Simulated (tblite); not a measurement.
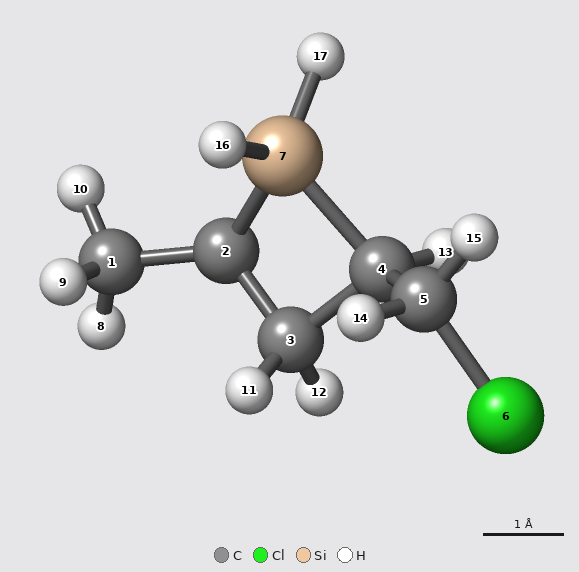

Starting structure of C5H10ClSi (multiplicity 2). The picture is a ball-and-stick view, seen at a tilt.

These are results of tblite, GFN2-xTB geometry optimisation, gas phase, not measurements.

```xyz
17

C     2.5089    0.3896    0.2102
C     1.1933   -0.0593   -0.3206
C     0.0598    0.8516   -0.5283
C    -1.0399   -0.2650   -0.6029
C    -2.3334   -0.0171    0.1512
Cl   -3.3073    1.1846   -0.7487
Si    0.1868   -1.3817    0.3133
H     2.9001    1.2079   -0.4061
H     2.4170    0.7623    1.2379
H     3.2302   -0.4209    0.2047
H    -0.0778    1.5822    0.2808
H     0.1350    1.4236   -1.4625
H    -1.2097   -0.6470   -1.6030
H    -2.1714    0.3794    1.1501
H    -2.9432   -0.9144    0.2190
H     0.0367   -1.3621    1.8046
H     0.4077   -2.7016   -0.3157
```

> Where does the relaxation end?

Over 116 geometry steps the energy falls by 50.8 kJ/mol. H16 moves most after the best rigid fit: 0.72 Å. By element the largest moves are H 0.72 Å, Cl 0.37 Å, C 0.36 Å, Si 0.19 Å. Near-neighbour distances that change, for instance: C2–Si7 1.779 → 1.852 Å, C4–Si7 1.895 → 1.934 Å, Si7–H16 1.499 → 1.467 Å, C2–C3 1.469 → 1.495 Å. Bond angles that change, for instance: C1–C2–Si7 126.7° → 139.3°, H16–Si7–H17 116.7° → 108.9°, C2–Si7–H16 113.7° → 119.8°. Cost: 0.71 s on 1 thread of Arm Neoverse V2 (shared host).

History of the run:

| step | E − E(0), kJ/mol |
| --- | --- |
| 0 | 0.00 |
| 1 | -16.24 |
| 2 | -20.45 |
| 3 | -26.29 |
| 4 | -28.43 |
| 5 | -30.68 |
| 6 | -32.48 |
| 7 | -34.71 |
| 8 | -36.77 |
| 9 | -38.46 |
| 10 | -39.57 |
| 16 | -44.74 |
| 21 | -48.53 |
| 27 | -49.38 |
| 32 | -49.55 |
| 38 | -49.73 |
| 43 | -49.80 |
| 49 | -49.87 |
| 55 | -49.98 |
| 60 | -50.08 |
| 66 | -50.20 |
| 71 | -50.26 |
| 77 | -50.31 |
| 83 | -50.46 |
| 88 | -50.61 |
| 94 | -50.68 |
| 99 | -50.71 |
| 105 | -50.73 |
| 110 | -50.75 |
| 116 | -50.77 |

The structure at the end:

```xyz
17

C     2.4898    0.5422    0.3250
C     1.1459    0.0054    0.0266
C     0.0451    0.7741   -0.6313
C    -1.0465   -0.3180   -0.5930
C    -2.2416    0.0423    0.2401
Cl   -3.1724    1.4048   -0.4847
Si    0.1793   -1.5603    0.2404
H     2.9166    1.0318   -0.5538
H     2.4355    1.3037    1.1097
H     3.1633   -0.2435    0.6588
H    -0.2389    1.6792   -0.0852
H     0.2974    1.0948   -1.6467
H    -1.3807   -0.5962   -1.5922
H    -1.9533    0.3784    1.2355
H    -2.9425   -0.7881    0.3219
H    -0.2065   -2.0016    1.5854
H     0.5022   -2.7370   -0.5725
```

The end point in the same view:

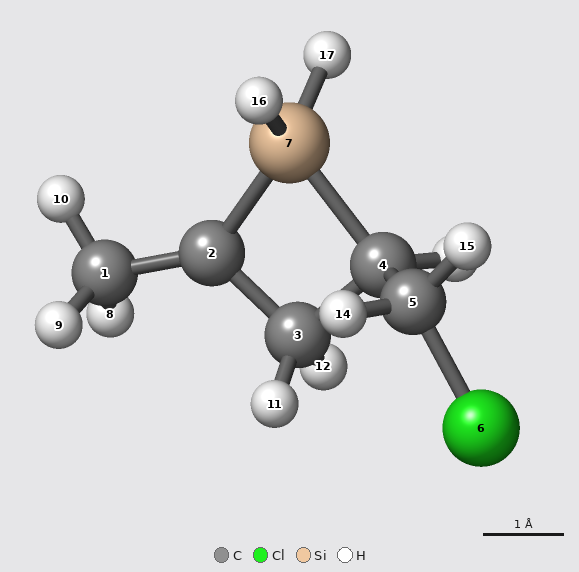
